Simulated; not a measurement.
SnH$_{5}$SOCl: several calculations on one system

**1. Relaxation**

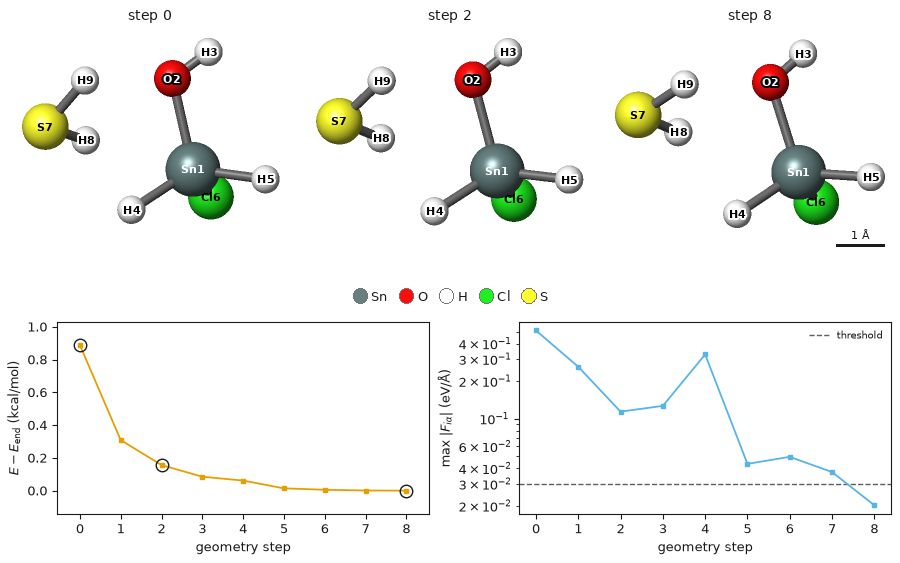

Frames of a relaxation of SnH5SOCl, marked on the history of the run. The picture is a ball-and-stick view, seen at a tilt.

The run was meant to prepare an end point of a later path (reaction) calculation, from a guessed geometry; whether the relaxed structure still is that end point isn't judged here.

These are results of RKS B3LYP/def2-SVP, not measurements.

Input file:
```yaml
crystal:
  periodic: [false, false, false]
  atoms:
    - { symbol: Sn, position_ang: [-0.10634, 0.144131, -0.017994] }
    - { symbol: O, position_ang: [-0.154695, -0.040984, 1.949459] }
    - { symbol: H, position_ang: [-1.009073, 0.201428, 2.329822] }
    - { symbol: H, position_ang: [1.511855, 0.041165, -0.51878] }
    - { symbol: H, position_ang: [-0.972565, 1.570711, -0.428336] }
    - { symbol: Cl, position_ang: [-1.43308, -1.605487, -0.93574] }
    - { symbol: S, position_ang: [1.485568, -2.871752, 1.270059] }
    - { symbol: H, position_ang: [0.333202, -3.286306, 0.696421] }
    - { symbol: H, position_ang: [0.803328, -2.024508, 2.120087] }
basis:
  gaussian: { orbitals: def2-SVP }
hamiltonian:
  xc: b3lyp
relax:
  f_tol: 0.03
  max_steps: 50
```

Run as
```bash
dft run input.yaml --threads 2 --pin off --max-ram 3072MiB --backend cpu --events-out ev --progress --plain --runs-dir out
```

What happens along the run?

S7 moves most after the best rigid fit: 0.32 Å. Largest moves by element: S 0.32 Å, H 0.26 Å, Cl 0.18 Å, Sn 0.15 Å, O 0.09 Å. Some distances before and after: Sn1–O2 1.977 → 2.001 Å, S7–H9 1.381 → 1.358 Å, Sn1–Cl6 2.380 → 2.376 Å, Sn1–H4 1.697 → 1.701 Å. Among the angles between lasting bonds that change: O2–Sn1–H4 108.1° → 105.5°. Over 8 geometry steps the energy falls by 0.89 kcal/mol. The largest force component goes from 0.51 to 0.02 eV/Å. From step 0 to 2: S7 moves most (0.19 Å), energy −0.73 kcal/mol. From step 2 to 8: H atoms move most (0.16 Å), energy −0.16 kcal/mol.

```json
{"step": "0", "E − E(0), kcal/mol": "0.00", "largest force component, eV/Å": "0.5102"}
{"step": "1", "E − E(0), kcal/mol": "-0.58", "largest force component, eV/Å": "0.2610"}
{"step": "2", "E − E(0), kcal/mol": "-0.73", "largest force component, eV/Å": "0.1140"}
{"step": "3", "E − E(0), kcal/mol": "-0.80", "largest force component, eV/Å": "0.1267"}
{"step": "4", "E − E(0), kcal/mol": "-0.83", "largest force component, eV/Å": "0.3278"}
{"step": "5", "E − E(0), kcal/mol": "-0.87", "largest force component, eV/Å": "0.0434"}
{"step": "6", "E − E(0), kcal/mol": "-0.88", "largest force component, eV/Å": "0.0494"}
{"step": "7", "E − E(0), kcal/mol": "-0.89", "largest force component, eV/Å": "0.0374"}
{"step": "8", "E − E(0), kcal/mol": "-0.89", "largest force component, eV/Å": "0.0202"}
```

Limits of the set-up: the start holds two separate molecules, 2.2 Å apart at their closest, whose relative position is a soft coordinate and is computed without a dispersion correction.

**2. Relaxation**

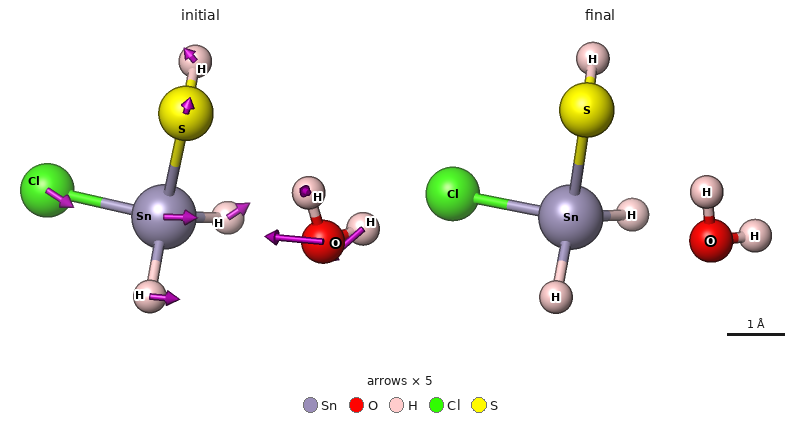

The structure of SnH5SOCl before (left) and after (right) a relaxation, at one scale. The purple arrows give the displacements, magnified 5 times.

The picture is a ball-and-stick view, seen at a tilt.

The run was meant to prepare an end point of a later path (reaction) calculation, from a guessed geometry; whether the relaxed structure still is that end point isn't judged here.

Computed with an electronic-structure code, RKS B3LYP/def2-SVP. Set-up: no spin polarisation; force threshold 0.03 eV/Å; at most 50 steps.

**Summarise the run.**

The energy falls by 0.039 eV in 5 accepted moves (7 points after the start). Largest force component: 0.72 eV/Å at the start, 0.0085 eV/Å at the end. The line search rejected the trial steps at points 2, 5 of the run, counted from 0. The atom that moves furthest after the best rigid fit is the O atom (0.23 Å). By element the largest moves are O 0.23 Å, H 0.19 Å, Sn 0.13 Å, Cl 0.13 Å, S 0.07 Å. Near-neighbour distances that change, for instance: O–Sn 3.155 → 2.800 Å, S–Sn 2.445 → 2.464 Å, H–O 0.988 → 0.973 Å, Cl–Sn 2.389 → 2.398 Å. Among the angles between lasting bonds that change: H–Sn–H 119.7° → 121.8°, H–Sn–Cl 106.5° → 104.4°.

Limits of the set-up: the start holds two separate molecules, 2.6 Å apart at their closest, whose relative position is a soft coordinate and is computed without a dispersion correction.

**3. Path**

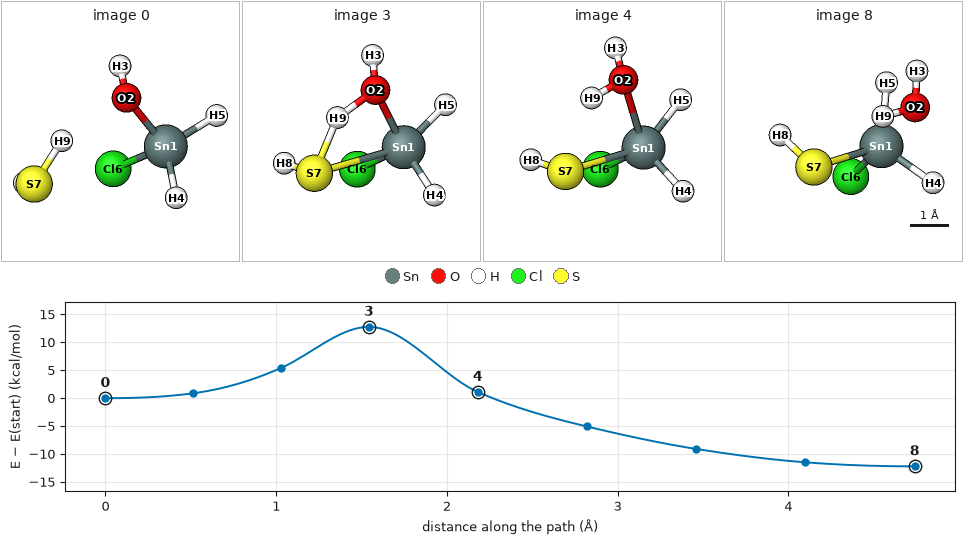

NEB run on SnH5SOCl. Images are numbered from 0 (start) to 8 (end). A ball-and-stick model, seen at a tilt.

These are results of RKS B3LYP/def2-SVP, not measurements. Set-up: 7 movable images; climbing image; force threshold 0.05 eV/Å; iteration limit 60; starting path through a guess of the saddle point.

### Describe the mechanism and the energy profile.

The highest point, image 3, lies 12.8 kcal/mol above the start and 25.0 kcal/mol above the end; the end is at −12.2 kcal/mol relative to the start. Breaking: S7–H9 (1.36 → 1.60 at the top → 2.58 Å), Sn1–O2 (2.00 → 2.14 at the top → 2.80 Å). Forming: O2–H9 (2.15 → 1.27 at the top → 0.97 Å), Sn1–S7 (4.05 → 2.88 at the top → 2.46 Å). The band converged in 20 iterations, with a climbing image at the top. At the top, the vibrational analysis gives one imaginary mode (981i cm⁻¹), as a transition state must have.

Wall-clock times: B3LYP/def2-SVP relaxation (2 runs, 9 atoms), 27 to 30 s each; B3LYP/def2-SVP vibrational analysis, 1.9 min; B3LYP/def2-SVP path search (9 atoms), 6.9 min. They ran on 2 threads of Arm Neoverse V1. The times give a sense of scale, and aren't a controlled comparison. The hosts were shared, and the program was a development build.
